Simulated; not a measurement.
# Pd(111) / 3 layers Zn(0001) / Pd(111): conductance against the plane-wave cutoff, part 2 of 2

A convergence study of Pd(111) / 3 layers Zn(0001) / Pd(111) over the plane-wave cutoff.

unnamed code; plane-wave DFT, PBE, PAW files; ballistic transport by layer matching (Landauer), zero bias.

So far: The starting structure; Rung 1; Rung 2; Rung 3; Rung 4.

## 6. Rung 5

This rung of a ladder sets the plane-wave cutoff to 360 eV, coarser than advised.

input.yaml reads:

```yaml
crystal:
  lattice:
    - [2.7505039575, 0.0, 0.0]
    - [-1.3752519787, 2.3820063004, 0.0]
    - [0.0, 0.0, 24.9310626917]
  atoms:
    - { symbol: Pd, position: [0.0, 0.0, 0.0450397383] }
    - { symbol: Pd, position: [0.3333333333, 0.6666666667, 0.1351192148] }
    - { symbol: Pd, position: [0.6666666667, 0.3333333333, 0.2251986914] }
    - { symbol: Pd, position: [0.0, 0.0, 0.3152781679] }
    - { symbol: Zn, position: [0.3333333333, 0.6666666667, 0.4068786041] }
    - { symbol: Zn, position: [0.6666666667, 0.3333333333, 0.5] }
    - { symbol: Zn, position: [0.3333333333, 0.6666666667, 0.5931213959] }
    - { symbol: Pd, position: [0.6666666667, 0.3333333333, 0.6847218321] }
    - { symbol: Pd, position: [0.0, 0.0, 0.7748013086] }
    - { symbol: Pd, position: [0.3333333333, 0.6666666667, 0.8648807852] }
    - { symbol: Pd, position: [0.6666666667, 0.3333333333, 0.9549602617] }
kpoints:
  mp_grid: { grid: [13, 13, 1] }
hamiltonian:
  xc: pbe
scf:
  occupations: { method: fermi_dirac, width: 0.1 }
output:
  transmission:
    leads: [[0, 1]]
    kmesh: [20, 20]
    e_range: [-0.27, 0.27]
    de: 0.036
basis:
  ecutwfc: 360
```

On the command line:

```sh
> dft run input.yaml --threads 4 --pin off --max-ram 8192MiB --backend cpu --events-out ev --progress --plain --runs-dir out
```

Numbers of over 12 decimals in the logs are rounded to 6 here.

The log of the run:

```text
[...]
Crystal: 11 atoms, lattice volume = 163.341 Å³
Basis set: ecut = 360 eV, 2579 PW (Γ)
Bands: 108, of which v1, the nominal top of the filled ones, is band 90 counted from 1 (89 counted from 0)
Symmetry: 6 space group operations
[...]
k-points: 21 of 169 (time reversal used)
[...]
SCF iter   1: F=—  HF=-65740.772910 eV  |F-HF|=—  |Δ(HF+E_count)|=         —  Δρ=1.14e-2  dr2=5.89e0  ethr=1.77e-3  ⟨swp⟩=5.1  Hψ=7944  notcnv=0  defer=87
[...]
SCF iter  10: F=-65740.732219 eV  HF=-65740.732219 eV  |F-HF|=6.98e-8  |Δ(HF+E_count)|=   1.75e-7  Δρ=3.82e-6  dr2=7.63e-8  ethr=5.56e-11  ⟨swp⟩=8.7  Hψ=6814  notcnv=0
SCF 1 converged in 10 iterations: F = -65740.732219 eV  dr2 = 7.63e-8
[...]
transmission: 168 of 1672 steps passed
transmission: 335 of 1672 steps passed
[...]
transmission: 1672 of 1672 steps passed
SCF converged after 10 iterations
Free energy (F): -65740.732219 eV
[...]
Internal energy: -65740.272635 eV  (E = F + TS)
E sigma→0 (E₀):  -65740.502427 eV
Entropy (-TS):   -0.459584 eV (-41.780 meV/atom)
Fermi energy:    17.407830 eV
[...]
--- Band table (eV; the first three rows and the last of 21) ---
  k-point 0: bands = [... 86 lower, 16.2003, 16.2003, 16.4490, 16.4490, 16.7725, 16.7725, 16.8487, 17.0816, ... 14 higher]
  k-point 1: bands = [... 86 lower, 16.1616, 16.2643, 16.3335, 16.3839, 16.4721, 16.7176, 16.7854, 17.0936, ... 14 higher]
  k-point 2: bands = [... 86 lower, 16.1163, 16.1331, 16.3199, 16.5153, 16.6771, 16.8117, 17.1214, 17.2273, ... 14 higher]
  k-point 20: bands = [... 86 lower, 17.1973, 17.3254, 18.1168, 18.1468, 18.4861, 19.8893, 20.1883, 20.4076, ... 14 higher]
--- Transmission ---
  basis      : 55 plane waves across, 38 finite elements along
  points     : 44, standing for a mesh of 20 x 20
[...]
filled         : 44.6 meV over the level at which it is neutral
    channels       : 1.292500e0 a spin
[...]
slowest decay  : 0.1738 /Å at (0.3500, 0.3000)
  junction   : crystal 0 to crystal 0, 0.70 to 23.38 Å
    transmission   : 4.729108e-1 a spin
[...]
resistance     : 1.0871e-3 Ω µm² beyond half of each lead's own
```

Elapsed: 28 s, on 4 threads of Intel Xeon Platinum 8488C (Sapphire Rapids), shared host; peak memory 0.74 GiB.

The run finished; it serves as a test, and its numbers are not taken as the result.

## 7. Rung 6

This rung of a ladder sets the plane-wave cutoff to 420 eV.

input.yaml: that of step 6 with these lines changed.

```diff
@@ -30,2 +30,2 @@
 basis:
-  ecutwfc: 360
+  ecutwfc: 420
```

The log of the run:

```text
[...]
Crystal: 11 atoms, lattice volume = 163.341 Å³
Basis set: ecut = 420 eV, 3209 PW (Γ)
Bands: 108, of which v1, the nominal top of the filled ones, is band 90 counted from 1 (89 counted from 0)
Symmetry: 6 space group operations
[...]
k-points: 21 of 169 (time reversal used)
[...]
SCF iter   1: F=—  HF=-65740.822098 eV  |F-HF|=—  |Δ(HF+E_count)|=         —  Δρ=1.14e-2  dr2=5.90e0  ethr=1.77e-3  ⟨swp⟩=5.3  Hψ=8080  notcnv=0  defer=70
[...]
SCF iter  10: F=-65740.781062 eV  HF=-65740.781062 eV  |F-HF|=8.62e-8  |Δ(HF+E_count)|=   1.16e-7  Δρ=5.47e-6  dr2=7.88e-8  ethr=5.56e-11  ⟨swp⟩=9.3  Hψ=7881  notcnv=0
SCF 1 converged in 10 iterations: F = -65740.781062 eV  dr2 = 7.88e-8
[...]
transmission: 164 of 1628 steps passed
transmission: 326 of 1628 steps passed
[...]
transmission: 1628 of 1628 steps passed
SCF converged after 10 iterations
Free energy (F): -65740.781062 eV
[...]
Internal energy: -65740.321538 eV  (E = F + TS)
E sigma→0 (E₀):  -65740.551300 eV
Entropy (-TS):   -0.459524 eV (-41.775 meV/atom)
Fermi energy:    17.408466 eV
[...]
--- Band table (eV; the first three rows and the last of 21) ---
  k-point 0: bands = [... 86 lower, 16.2002, 16.2002, 16.4491, 16.4491, 16.7729, 16.7729, 16.8479, 17.0822, ... 14 higher]
  k-point 1: bands = [... 86 lower, 16.1616, 16.2644, 16.3334, 16.3839, 16.4723, 16.7178, 16.7858, 17.0942, ... 14 higher]
  k-point 2: bands = [... 86 lower, 16.1164, 16.1332, 16.3201, 16.5155, 16.6773, 16.8121, 17.1220, 17.2274, ... 14 higher]
  k-point 20: bands = [... 86 lower, 17.1979, 17.3262, 18.1173, 18.1468, 18.4862, 19.8883, 20.1875, 20.4069, ... 14 higher]
--- Transmission ---
  basis      : 55 plane waves across, 37 finite elements along
  points     : 44, standing for a mesh of 20 x 20
[...]
filled         : 44.5 meV over the level at which it is neutral
    channels       : 1.292500e0 a spin
[...]
slowest decay  : 0.1736 /Å at (0.3500, 0.3000)
  junction   : crystal 0 to crystal 0, 0.70 to 23.38 Å
    transmission   : 4.738237e-1 a spin
[...]
resistance     : 1.0863e-3 Ω µm² beyond half of each lead's own
```

Elapsed: 38 s, on 4 threads; peak memory 0.84 GiB.

Numbers from this step:

| Property | Result |
| --- | --- |
| free energy | -65740.7811 eV |
| energy at zero smearing | -65740.5513 eV |
| Fermi energy | 17.41 eV |
| cell area | 6.552 Å² |
| step of the lead's potential | 9.5 meV |
| ballistic conductance of the lead | 1.57e15 S/m² |
| estimated errors of the lead's conductance | 0, 5.1, 14.8 % (band edges, k-mesh, distance from neutral) |
| lead conductance per cell | 1.331 G₀ |
| conductance of the junction | 5.81e14 S/m² |
| junction conductance per cell | 0.4912 G₀ |
| estimated errors of the junction's conductance | 0.3, 1.9, 10.8, 8.3, 4.9 % (energy step, band edges, k-mesh, leads' steps, distance from neutral) |
| area resistance that the stack adds (contact term taken off, spin by spin) | 1.086 fΩ m² |

Per spin. The transmission, zone mean by energy, zero at the Fermi level:

```csv
energy (eV),"transmission, zone mean"
-0.270,0.588
-0.234,0.580
-0.198,0.552
-0.162,0.528
-0.126,0.538
-0.090,0.518
-0.054,0.524
-0.018,0.515
0.018,0.474
0.054,0.438
0.090,0.446
0.126,0.405
0.162,0.400
0.198,0.395
0.234,0.393
0.270,0.402
```

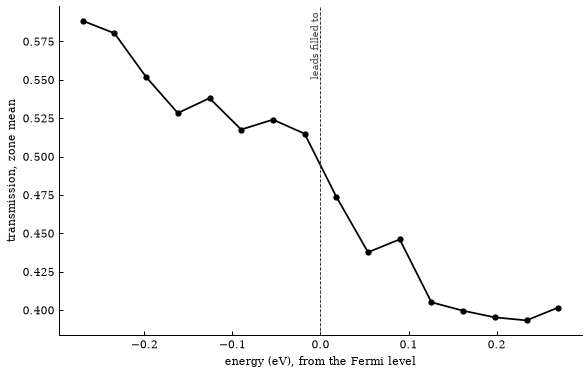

Transmission, zone mean, plotted against energy.

The lead's potential steps by 9.5 meV from period to period, small in itself. The program estimates the junction's conductance to 11 % from the k-mesh, 4.9 % from the leads' distance from neutral and 8.3 % from their steps.

## 8. Rung 7

This rung of a ladder sets the plane-wave cutoff to 500 eV.

input.yaml: that of step 7 with these lines changed.

```diff
@@ -30,2 +30,2 @@
 basis:
-  ecutwfc: 420
+  ecutwfc: 500
```

The log of the run:

```text
[...]
Crystal: 11 atoms, lattice volume = 163.341 Å³
Basis set: ecut = 500 eV, 4027 PW (Γ)
Bands: 108, of which v1, the nominal top of the filled ones, is band 90 counted from 1 (89 counted from 0)
Symmetry: 6 space group operations
[...]
k-points: 21 of 169 (time reversal used)
[...]
--- Transmission ---
  basis      : 61 plane waves across, 35 finite elements along
  points     : 44, standing for a mesh of 20 x 20
[...]
filled         : 44.2 meV over the level at which it is neutral
    channels       : 1.292500e0 a spin
[...]
slowest decay  : 0.1734 /Å at (0.3500, 0.3000)
  junction   : crystal 0 to crystal 0, 0.70 to 23.38 Å
    transmission   : 4.742366e-1 a spin
[...]
resistance     : 1.0864e-3 Ω µm² beyond half of each lead's own
[key lines of the parts left out:]
SCF converged after 11 iterations
Free energy (F): -65740.804541 eV
Fermi energy:    17.406879 eV
```

The job ended after 49 s (4 threads; peak memory 0.99 GiB; 2.9 min of CPU time).

Numbers from this step:

```yaml
free_energy: -65740.8045 eV
energy_at_zero_smearing: -65740.5747 eV
ballistic_conductance_of_the_lead: 1.58e15 S/m²
estimated_errors_of_the_lead_s_conductance: 0, 5.1, 14.7 % (band edges, k-mesh, distance from neutral)
lead_conductance_per_cell: 1.332 G₀
junction_conductance_per_cell: 0.4913 G₀
estimated_errors_of_the_junction_s_conductance: 0.4, 2.2, 10.8, 9.2, 4.9 % (energy step, band edges, k-mesh, leads' steps, distance from neutral)
```

Per spin. Table of transmission, zone mean by energy, zero at the Fermi level:

```csv
energy (eV),"transmission, zone mean"
-0.270,0.589
-0.234,0.580
-0.198,0.553
-0.162,0.528
-0.126,0.538
-0.090,0.518
-0.054,0.524
-0.018,0.515
0.018,0.474
0.054,0.438
0.090,0.447
0.126,0.405
0.162,0.400
0.198,0.395
0.234,0.393
0.270,0.402
```

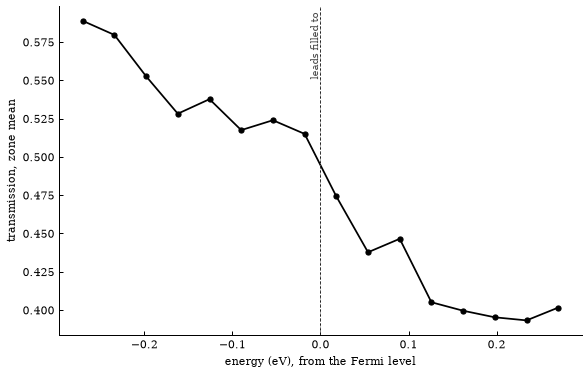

Transmission, zone mean against energy.

The conductance of the junction is 5.8e14 S/m², 0.026 % over the 5.8e14 S/m² of the last finished run, within the error estimates, leads' steps apart, of 11 and 11 %.

## 9. Rung 8

This rung of a ladder sets the plane-wave cutoff to 600 eV.

input.yaml: that of step 8 with these lines changed.

```diff
@@ -30,2 +30,2 @@
 basis:
-  ecutwfc: 500
+  ecutwfc: 600
```

The log of the run:

```text
[...]
Crystal: 11 atoms, lattice volume = 163.341 Å³
Basis set: ecut = 600 eV, 5547 PW (Γ)
Bands: 108, of which v1, the nominal top of the filled ones, is band 90 counted from 1 (89 counted from 0)
Symmetry: 6 space group operations
[...]
k-points: 21 of 169 (time reversal used)
[...]
--- Transmission ---
  basis      : 85 plane waves across, 38 finite elements along
  points     : 44, standing for a mesh of 20 x 20
[...]
filled         : 44.1 meV over the level at which it is neutral
    channels       : 1.292500e0 a spin
[...]
slowest decay  : 0.1734 /Å at (0.3500, 0.3000)
  junction   : crystal 0 to crystal 0, 0.70 to 23.38 Å
    transmission   : 4.743569e-1 a spin
[...]
resistance     : 1.0857e-3 Ω µm² beyond half of each lead's own
[key lines of the parts left out:]
SCF converged after 11 iterations
Free energy (F): -65740.808970 eV
Fermi energy:    17.406597 eV
```

It took 66 s on 4 threads; peak memory 1.2 GiB; 3.8 min of CPU time.

Numbers from this step:

```yaml
free_energy: -65740.8090 eV
energy_at_zero_smearing: -65740.5792 eV
lead_conductance_per_cell: 1.333 G₀
junction_conductance_per_cell: 0.4916 G₀
estimated_errors_of_the_junction_s_conductance: 0.2, 0.3, 10.8, 12.3, 4.9 % (energy step, band edges, k-mesh, leads' steps, distance from neutral)
```

Per spin. The transmission, zone mean by energy, zero at the Fermi level:

```csv
energy (eV),"transmission, zone mean"
-0.270,0.589
-0.234,0.579
-0.198,0.553
-0.162,0.528
-0.126,0.538
-0.090,0.518
-0.054,0.524
-0.018,0.515
0.018,0.474
0.054,0.438
0.090,0.447
0.126,0.405
0.162,0.400
0.198,0.395
0.234,0.393
0.270,0.402
```

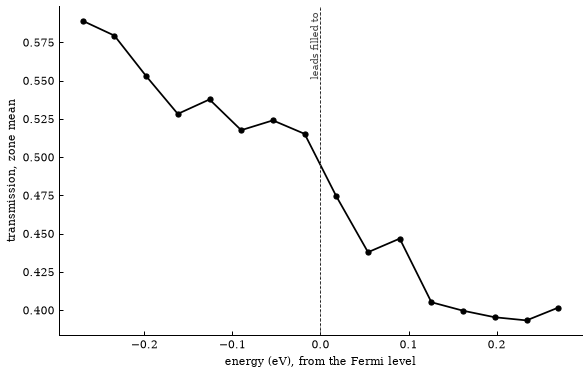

Transmission, zone mean, plotted against energy.

The conductance of the junction is 5.8e14 S/m², 0.052 % over the 5.8e14 S/m² of the last finished run, within the error estimates, leads' steps apart, of 11 and 11 %. The estimate from the leads' steps, 12 %, is larger still.

## 10. Cost and result by level

Times are for 4 threads of Intel Xeon Platinum 8488C (Sapphire Rapids), shared host. The series side by side:

```csv
no.,rung (eV),conductance of the junction (S/m²),"area resistance that the stack adds (contact term taken off, spin by spin) (fΩ m²)",time,memory (GiB)
1,420,5.81e14,1.086,38 s,0.84
2,500,5.81e14,1.086,49 s,0.99
3,600,5.81e14,1.086,66 s,1.2
```

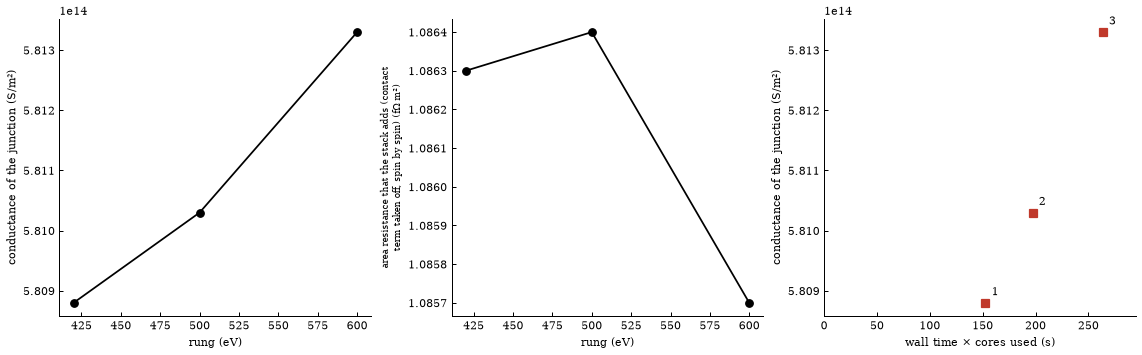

The series as plots; the last panel sets the first result against cost, with the runs numbered as in the table.

The runs together. Table of transmission, zone mean by energy, zero at the Fermi level:

```csv
energy (eV),420 = 500,600
-0.270,0.588,0.589
-0.234,0.580,0.579
-0.198,0.552,0.553
-0.162,0.528,0.528
-0.126,0.538,0.538
-0.090,0.518,0.518
-0.054,0.524,0.524
-0.018,0.515,0.515
0.018,0.474,0.474
0.054,0.438,0.438
0.090,0.446,0.447
0.126,0.405,0.405
0.162,0.400,0.400
0.198,0.395,0.395
0.234,0.393,0.393
0.270,0.402,0.402
```

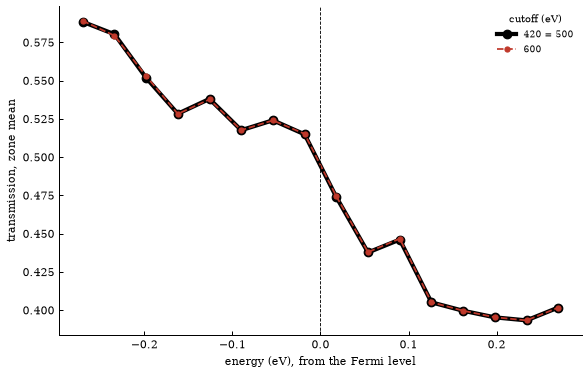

Transmission, zone mean, plotted against energy.

## 11. Results

| Quantity | Value |
| --- | --- |
| conductance, plane-wave cutoff 420 | 0.5809×10¹⁵ S/m² |
| conductance, plane-wave cutoff 500 | 0.5810×10¹⁵ S/m² |
| conductance, plane-wave cutoff 600 | 0.5813×10¹⁵ S/m² |

Over the ladder the conductance spans 37 %. Distance from the last rung (600, 66 s): 150: 7.1 % in 38 s; 200: 22 % in 53 s; 250: 16 % in 14 s; 300: 3.5 % in 26 s; 360: 0.15 % in 28 s; 420: 0.077 % in 38 s; 500: 0.052 % in 49 s. From 360 on, every rung lies within 2 % of the last, at 43 % of its time. That rung is coarser than advised, so other results of it aren't to be trusted. The area resistance, a difference of two terms and so more sensitive, spans 1.09 to 1.09 fΩ m² over the rungs at advised settings. The last rung is a reference, not a proven limit, and errors from the settings that all rungs share don't show in this ladder. Among the rungs at advised settings, the program's error estimate for the conductance, leads' steps apart, is near 11 %. Zn(0001) is stretched by 3.2 % in plane to fit Pd(111), at its own atomic volume.

[Logs are printed without paths, hosts, clocks, repeated set-up lines and the standing remarks that a program may print on its own settings, such as how far it seeks lower states.]

[Hosts, paths, dates, database ids (printed as entryN), source tags and the programs' standing remarks are cut or masked in the printed files.]
